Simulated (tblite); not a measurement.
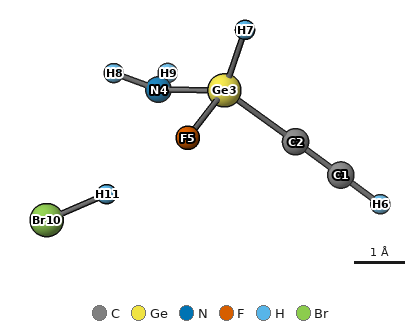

**Figure 1.** The structure as given in the input (ball-and-stick view, seen at a tilt; atoms are numbered from 1 in the order of the input). Sticks mark near contacts.

# C2H5BrFGeN: relaxed scan

System: C2H5BrFGeN.
Method: GFN2-xTB relaxed scan of a proton between two parts, gas phase (tblite 0.8.0).

Input file
```
{"job": {"kind": "ptscan", "xc": "GFN2-xTB", "basis": "xTB"}, "charge": 0, "multiplicity": 1, "parts": [{"atoms": "0-8", "charge": 0, "multiplicity": 1}, {"atoms": "9-10", "charge": 0, "multiplicity": 1}]}
C      0.352578    -2.345566    -0.969310
C      0.160519    -1.343683    -0.333315
Ge    -0.194318     0.212576     0.695447
N      0.077040     1.683410    -0.296986
F     -1.952149     0.281605     0.874292
H      0.524192    -3.218567    -1.533016
H      0.241076     0.116774     2.133841
H     -0.272883     2.566939     0.047783
H      0.984530     1.823915    -0.712858
Br    -3.503678     2.486654    -1.285730
H     -2.976987     1.478262    -0.477138
```

The first line tells a small driver script what to run in tblite; the rest is the geometry in Å.

Run on 1 CPU thread, shared host.

Run as:
```bash
OMP_NUM_THREADS=1 python <driver script> task.json out
```

What the program printed
```
r(H-A)  r(D-H)  r(D-A)   E/kcal
  2.076   1.396   3.455    -0.00
  1.924   1.399   3.311     0.22
  1.772   1.404   3.169     1.07
  1.620   1.412   3.028     3.06
  1.468   1.430   2.895     7.09
  1.316   1.465   2.779    14.22
  1.164   1.546   2.693    22.58
  1.012   2.423   3.343     7.72
  0.860   2.614   3.382     9.66
```

Results in brief

| quantity | value |
| --- | --- |
| outcome | converged |
| wall time | 2.6 s |
| peak memory | 0.27 GiB |

Hardware: one thread of Arm Neoverse N1. The machine was shared with other jobs.
